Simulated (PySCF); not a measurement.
# C2H3Cl+ (SMILES [CH2][CH+]Cl): USCS-MP2/6-311G (sfX2C, density fitting with def2-universal-jkfit)

What is the vertical ionisation energy of C2H3Cl+ at USCS-MP2/6-311G (sfX2C, density fitting with def2-universal-jkfit)? Input form: a Python script.

The results are computed with PySCF 2.14.0.

4 further runs of the same task are left out: 2 that didn't finish, 2 set aside as unsound or not needed.

## Step 1: Starting point

C2H3Cl+: 6 atoms, total charge +1, spin state doublet. As SMILES, `[CH2][CH+]Cl`. The coordinates come from a GFN2-xTB relaxation. This is one conformer, not always the lowest.

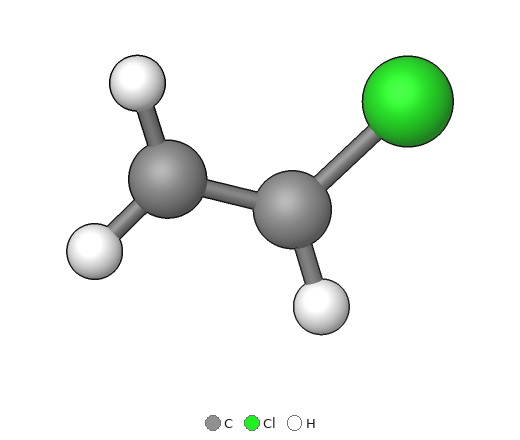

Viewed from a chosen angle; carbon grey, chlorine green, hydrogen white.

## Step 2: The energy at USCS-MP2/6-311G (sfX2C, density fitting with def2-universal-jkfit)

File run.py:

```python
# [CH2][CH+]Cl
from pyscf import gto, mp

molecule = gto.Mole()
molecule.atom = '''
C     -0.447910     0.006180    -0.591750
C      0.261550     0.022380     0.577030
Cl     1.905150    -0.253300     0.621390
H     -1.517890     0.181090    -0.587300
H      0.022580    -0.174820    -1.552030
H     -0.223500     0.218460     1.532660
'''
molecule.basis = '6-311g'
molecule.spin = 1
molecule.verbose = 4
molecule.max_memory = 1860
molecule.charge = 1
molecule.build()

mf = molecule.UHF()
mf = mf.x2c()
mf = mf.density_fit(auxbasis='def2-universal-jkfit')
mf.max_cycle = 100
mf.kernel()
if not mf.converged:
    mf = mf.newton().run(mf.mo_coeff, mf.mo_occ)

pt = mp.MP2(mf, frozen=7).run()
etot = mf.e_tot + 1.2 * pt.e_corr_os + pt.e_corr_ss / 3
print('E = %.10f Eh' % etot)
mf.analyze()
```

The run is started by

```
$ OMP_NUM_THREADS=1 python run.py
```

Standard output:

```text
PySCF version 2.14.0

[INPUT] num. atoms = 6
[INPUT] num. electrons = 31
[INPUT] charge = 1
[INPUT] spin (= nelec alpha-beta = 2S) = 1
[INPUT] symmetry False subgroup None
[INPUT] Mole.unit = angstrom
[INPUT] Symbol           X                Y                Z      unit          X                Y                Z       unit  Magmom
[INPUT]  1 C     -0.447910000000   0.006180000000  -0.591750000000 AA   -0.846427228454   0.011678507450  -1.118245434211 Bohr   0.0
[INPUT]  2 C      0.261550000000   0.022380000000   0.577030000000 AA    0.494257867880   0.042292070668   1.090428665658 Bohr   0.0
[INPUT]  3 Cl     1.905150000000  -0.253300000000   0.621390000000 AA    3.600211726215  -0.478667627352   1.174256916543 Bohr   0.0
[INPUT]  4 H     -1.517890000000   0.181090000000  -0.587300000000 AA   -2.868396387216   0.342210503897  -1.109836152957 Bohr   0.0
[INPUT]  5 H      0.022580000000  -0.174820000000  -1.552030000000 AA    0.042670015893  -0.330361921096  -2.932911637109 Bohr   0.0
[INPUT]  6 H     -0.223500000000   0.218460000000   1.532660000000 AA   -0.422353788840   0.412829569172   2.896307642076 Bohr   0.0

nuclear repulsion = 89.8772674809005
number of shells = 34
number of NR pGTOs = 110
number of NR cGTOs = 56
basis = 6-311g
ecp = {}

[... 86 lines left out ...]
converged SCF energy = -537.910049218643  <S^2> = 0.75817144  2S+1 = 2.0081548
[... 10 lines left out ...]
Total Energy =                        -537.910049218642826
Nuclear Repulsion Energy =              89.877267480900542
One-electron Energy =                 -909.826101656130959
Two-electron Energy =                  282.038784956587619
Two-electron Coulomb Energy =          320.842653810979073
DFT Exchange-Correlation Energy =      -38.803868854391453
[... 3 lines left out ...]
MO #1   energy= -105.457816692787  | -105.455020573839  occ= 1 | 1
MO #2   energy= -11.6415667088054  | -11.6357903779911  occ= 1 | 1
MO #3   energy= -11.5800362738543  | -11.5674741441727  occ= 1 | 1
[... 1 line left out ...]
MO #56  energy= 205.578710984259   | 205.580344968225   occ= 0 | 0
[... 43 lines left out ...]
spin_pop of  2 Cl 4px       0.00032
spin_pop of  2 Cl 4py       0.00193
spin_pop of  2 Cl 4pz       0.00027
spin_pop of  2 Cl 5px       0.00001
spin_pop of  2 Cl 5py       0.00001
spin_pop of  2 Cl 5pz       0.00000
spin_pop of  2 Cl 6px      -0.00001
spin_pop of  2 Cl 6py       0.00005
spin_pop of  2 Cl 6pz       0.00001
spin_pop of  3 H 1s       -0.03146
spin_pop of  3 H 2s       -0.00071
spin_pop of  3 H 3s        0.00027
spin_pop of  4 H 1s       -0.03097
spin_pop of  4 H 2s       -0.00067
spin_pop of  4 H 3s        0.00027
spin_pop of  5 H 1s       -0.01556
spin_pop of  5 H 2s       -0.00037
spin_pop of  5 H 3s        0.00013
 ** Mulliken Spin Density (per atom)  **
spin density of  0 C =      0.62345
spin density of  1 C =      0.27706
spin density of  2 Cl =      0.17856
spin density of  3 H =     -0.03190
spin density of  4 H =     -0.03137
spin density of  5 H =     -0.01579
 ** Mulliken pop alpha/beta on meta-lowdin orthogonal AOs **
 ** Mulliken pop       alpha | beta **
pop of  0 C 1s        0.99999 | 1.00000
pop of  0 C 2s        0.55030 | 0.51226
pop of  0 C 3s        0.00261 | 0.00408
[... 53 lines of this table left out ...]
In total            16.00000 | 15.00000
 ** Mulliken atomic charges   ( Nelec_alpha | Nelec_beta ) **
charge of  0C =      0.03600  (     3.29372      2.67027 )
charge of  1C =      0.10049  (     3.08829      2.81123 )
charge of  2Cl =      0.24944  (     8.46456      8.28600 )
charge of  3H =      0.20413  (     0.38198      0.41388 )
charge of  4H =      0.19896  (     0.38484      0.41621 )
charge of  5H =      0.21098  (     0.38662      0.40241 )
Dipole moment(X, Y, Z, Debye):  0.11425,  0.01264,  0.26980
```

Wall time 1.2 s (1 thread of Intel Xeon Platinum 8375C at 2.90GHz (Ice Lake), shared host); peak memory 0.14 GiB.

## Step 3: Singlet [C2H3Cl]2+

File run.py:

```python
from pyscf import gto, mp

mol = gto.M(
    atom='''
C     -0.447910     0.006180    -0.591750
C      0.261550     0.022380     0.577030
Cl     1.905150    -0.253300     0.621390
H     -1.517890     0.181090    -0.587300
H      0.022580    -0.174820    -1.552030
H     -0.223500     0.218460     1.532660
''',
    verbose=4,
    max_memory=1860,
    charge=2,
    basis='6-311g',
)

mf = mol.RHF()
mf = mf.x2c()
mf = mf.density_fit(auxbasis='def2-universal-jkfit')
mf.max_cycle = 100
mf.kernel()
if not mf.converged:
    mf = mf.newton().run(mf.mo_coeff, mf.mo_occ)

pt = mp.MP2(mf, frozen=7).run()
e_tot = mf.e_tot + 1.2 * pt.e_corr_os + pt.e_corr_ss / 3
print(f'total energy: {e_tot:.8f} hartree')
mf.analyze()
```

The run is started by

```
$ OMP_NUM_THREADS=1 python run.py
```

Standard output:

```text
PySCF version 2.14.0

[INPUT] num. atoms = 6
[INPUT] num. electrons = 30
[INPUT] charge = 2
[INPUT] spin (= nelec alpha-beta = 2S) = 0
[INPUT] symmetry False subgroup None
[INPUT] Mole.unit = angstrom
[INPUT] Symbol           X                Y                Z      unit          X                Y                Z       unit  Magmom
[INPUT]  1 C     -0.447910000000   0.006180000000  -0.591750000000 AA   -0.846427228454   0.011678507450  -1.118245434211 Bohr   0.0
[INPUT]  2 C      0.261550000000   0.022380000000   0.577030000000 AA    0.494257867880   0.042292070668   1.090428665658 Bohr   0.0
[INPUT]  3 Cl     1.905150000000  -0.253300000000   0.621390000000 AA    3.600211726215  -0.478667627352   1.174256916543 Bohr   0.0
[INPUT]  4 H     -1.517890000000   0.181090000000  -0.587300000000 AA   -2.868396387216   0.342210503897  -1.109836152957 Bohr   0.0
[INPUT]  5 H      0.022580000000  -0.174820000000  -1.552030000000 AA    0.042670015893  -0.330361921096  -2.932911637109 Bohr   0.0
[INPUT]  6 H     -0.223500000000   0.218460000000   1.532660000000 AA   -0.422353788840   0.412829569172   2.896307642076 Bohr   0.0

nuclear repulsion = 89.8772674809005
number of shells = 34
number of NR pGTOs = 110
number of NR cGTOs = 56
basis = 6-311g
ecp = {}

[... 58 lines left out ...]
Nuclear Repulsion Energy =              89.877267480900542
[... 6 lines left out ...]
MO #1   energy= -105.777565288671  occ= 2
[... 4 lines left out ...]
MO #6   energy= -8.63609465758214  occ= 2
[... 4 lines left out ...]
MO #11  energy= -1.24145585552842  occ= 2
[... 4 lines left out ...]
MO #16  energy= -0.612384522268371 occ= 0
[... 4 lines left out ...]
MO #21  energy= -0.152571139370146 occ= 0
[... 4 lines left out ...]
MO #26  energy= 0.0286043139472141 occ= 0
[... 4 lines left out ...]
MO #31  energy= 0.191293140685503  occ= 0
[... 4 lines left out ...]
MO #36  energy= 0.50210989187864   occ= 0
[... 4 lines left out ...]
MO #41  energy= 1.99123133154169   occ= 0
[... 4 lines left out ...]
MO #46  energy= 2.50862796942049   occ= 0
[... 4 lines left out ...]
MO #51  energy= 23.5162745515862   occ= 0
[... 4 lines left out ...]
MO #56  energy= 205.259504682294   occ= 0
[... 26 lines left out ...]
pop of  1 C 4py           0.00045
pop of  1 C 4pz           0.00110
pop of  2 Cl 1s           1.99999
pop of  2 Cl 2s           1.99999
pop of  2 Cl 3s           1.86671
pop of  2 Cl 4s           0.00346
pop of  2 Cl 5s           0.00024
pop of  2 Cl 6s           0.00025
pop of  2 Cl 2px          1.99999
pop of  2 Cl 2py          2.00000
pop of  2 Cl 2pz          1.99999
pop of  2 Cl 3px          1.15275
pop of  2 Cl 3py          1.32823
pop of  2 Cl 3pz          1.95521
pop of  2 Cl 4px          0.02085
pop of  2 Cl 4py          0.00719
pop of  2 Cl 4pz          0.01305
pop of  2 Cl 5px          0.00024
pop of  2 Cl 5py          0.00001
pop of  2 Cl 5pz          0.00005
pop of  2 Cl 6px          0.00031
pop of  2 Cl 6py          0.00031
pop of  2 Cl 6pz          0.00036
pop of  3 H 1s            0.68622
pop of  3 H 2s            0.02033
pop of  3 H 3s            0.00611
pop of  4 H 1s            0.70060
pop of  4 H 2s            0.01966
pop of  4 H 3s            0.00585
pop of  5 H 1s            0.69944
pop of  5 H 2s            0.01846
pop of  5 H 3s            0.00610
 ** Mulliken atomic charges  **
charge of    0C =      0.35283
charge of    1C =      0.15913
charge of    2Cl =      0.65082
charge of    3H =      0.28734
charge of    4H =      0.27389
charge of    5H =      0.27600
Dipole moment(X, Y, Z, Debye):  2.69921, -0.41485,  0.41453
```

Run time: 1.1 s. Hardware: 1 thread of Intel Xeon Platinum 8375C at 2.90GHz (Ice Lake), shared host; peak memory 0.13 GiB.

## Step 4: Outcome

Level: USCS-MP2/6-311G (sfX2C, density fitting with def2-universal-jkfit), 7 core orbitals frozen.

| quantity | value |
| --- | --- |
| doublet C2H3Cl+: total energy | -538.12481 Eh |
| doublet C2H3Cl+: HOMO energy (Hartree–Fock orbitals) (highest over α and β) | -18.38 eV |
| doublet C2H3Cl+: LUMO energy (Hartree–Fock orbitals) (lowest over α and β) | -7.91 eV |
| doublet C2H3Cl+: correlation energy (7 core orbitals frozen) | -214.8 mEh |
| doublet C2H3Cl+: ⟨S²⟩ of the reference determinant | 0.758 |
| singlet [C2H3Cl]2+: total energy | -537.49443 Eh |
| singlet [C2H3Cl]2+: HOMO energy (Hartree–Fock orbitals) | -26.92 eV |
| singlet [C2H3Cl]2+: LUMO energy (Hartree–Fock orbitals) | -16.66 eV |
| singlet [C2H3Cl]2+: HOMO–LUMO gap (Hartree–Fock orbitals) | 10.26 eV |
| singlet [C2H3Cl]2+: correlation energy (7 core orbitals frozen) | -230.2 mEh |
| vertical ionisation energy (to the singlet dication) | 17.154 eV |

What this shows: The vertical ionisation energy comes to 17.15 eV (396 kcal/mol). Only the singlet of the ionised species was computed; a triplet could lie lower.
